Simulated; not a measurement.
# CH₄N₂Si: what the fields show

The calculation's input:

```
crystal:
  periodic: [false, false, false]
  atoms:
    - {symbol: C, position_ang: [0.215992, -0.676935, -0.906657]}
    - {symbol: N, position_ang: [1.278296, -0.621054, -0.169555]}
    - {symbol: Si, position_ang: [0.344369, 0.473503, 0.845683]}
    - {symbol: N, position_ang: [-0.780620, 0.194880, -0.489373]}
    - {symbol: H, position_ang: [0.085697, -1.314262, -1.786785]}
    - {symbol: H, position_ang: [-0.101800, -0.068814, 2.151238]}
    - {symbol: H, position_ang: [0.806095, 1.873319, 1.005944]}
    - {symbol: H, position_ang: [-1.755930, 0.082263, -0.706195]}
basis:
  gaussian: {orbitals: def2-TZVPP}
hamiltonian: {xc: pbe0, dispersion: d4}
output: {orbitals: {seedname: orbitals}}
```

Run with:

```sh
dft run in.yaml --threads 2 --pin off --events-out ev --progress --plain --max-ram 4352MiB
```

Geometry: PBE0-D4/def2-TZVP.

Level of theory: RKS PBE0-D4/def2-TZVPP.

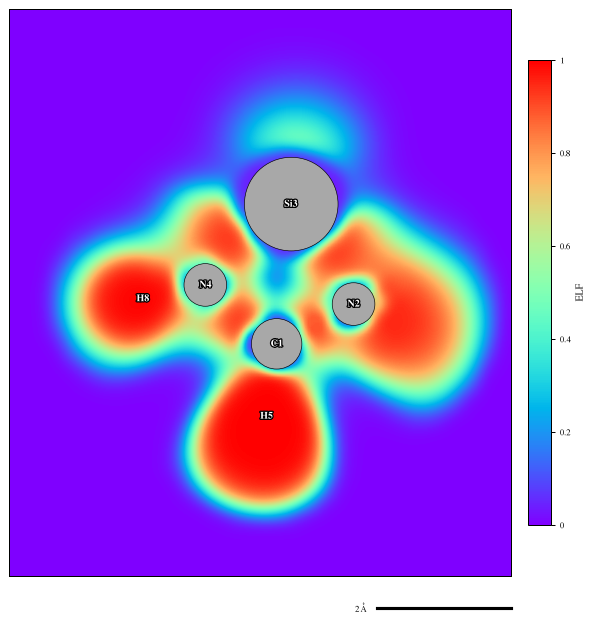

Figure 1. ELF on the plane of atoms C1, Si3 and N2. Grey discs cover the atomic cores.

Describe what can be read from this map.

- The plane passes through C, N, Si and H nuclei.
- C–N (1.29 Å): the ELF peaks at about 0.90 between the atoms; a covalent bond.
- Si–N (1.76 Å): the ELF peaks at about 0.90 between the atoms (a shared but strongly polarised pair).
- C–Si (2.10 Å): the ELF is about 0.25 at the midpoint.
- N–H (1.01 Å): the ELF climbs to about 1 towards the hydrogen, as it does in any bond to H: an ordinary covalent bond to hydrogen.
- C–N (1.39 Å): the ELF peaks at about 0.90 between the atoms; localised, covalent bonding.
- The ELF also peaks beside N2, away from the bonds: lone-pair regions.

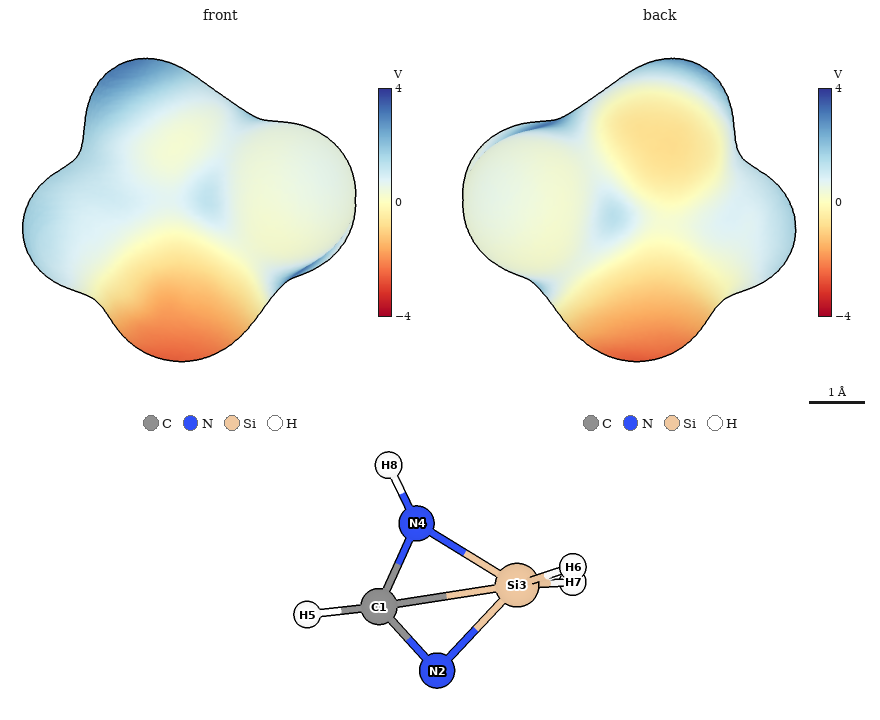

Figure 2. The electrostatic potential painted on the density surface at 0.004 e/bohr³, seen from the front and from behind; red is negative and blue positive. The bare structure is drawn below in the same view.

Which sites attract a positive test charge, and which a negative one?

A positive charge is drawn to the negative regions and a negative charge to the positive ones. The most negative region (about −2.5 V, or −58 kcal/mol for a unit charge) lies over N2, the most positive (about +3.0 V, or +69 kcal/mol for a unit charge) over Si3 and H8. N2 is a likely acceptor of a hydrogen bond.

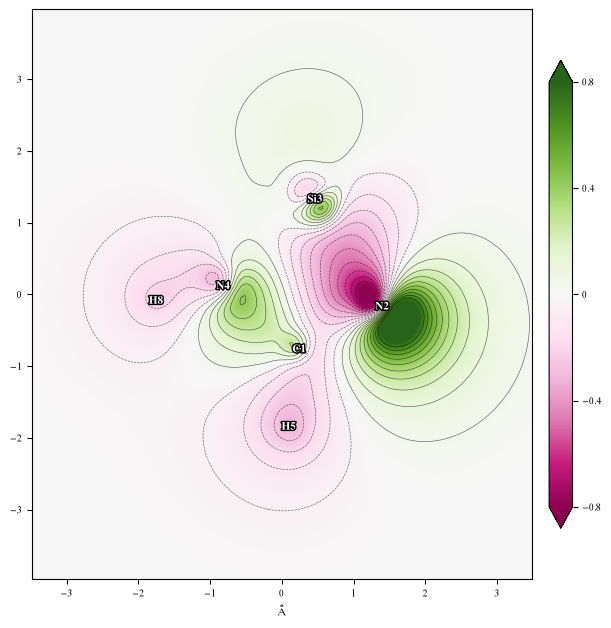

Figure 3. The HOMO−1 on the plane of atoms C1, Si3 and N2 (values in Å⁻³ᐟ²; the overall sign is arbitrary).

What is the character of this orbital?

It lies mainly on N2 (about 65 %), Si3 (about 10 %), C1 (about 10 %) and N4 (about 5 %). Its energy is −7.64 eV.

The PBE0-D4/def2-TZVPP single point behind this (8 atoms in its input) took 2.6 s of wall time on 2 threads of Arm Neoverse V2. The host was shared with other jobs. The program was a development build.
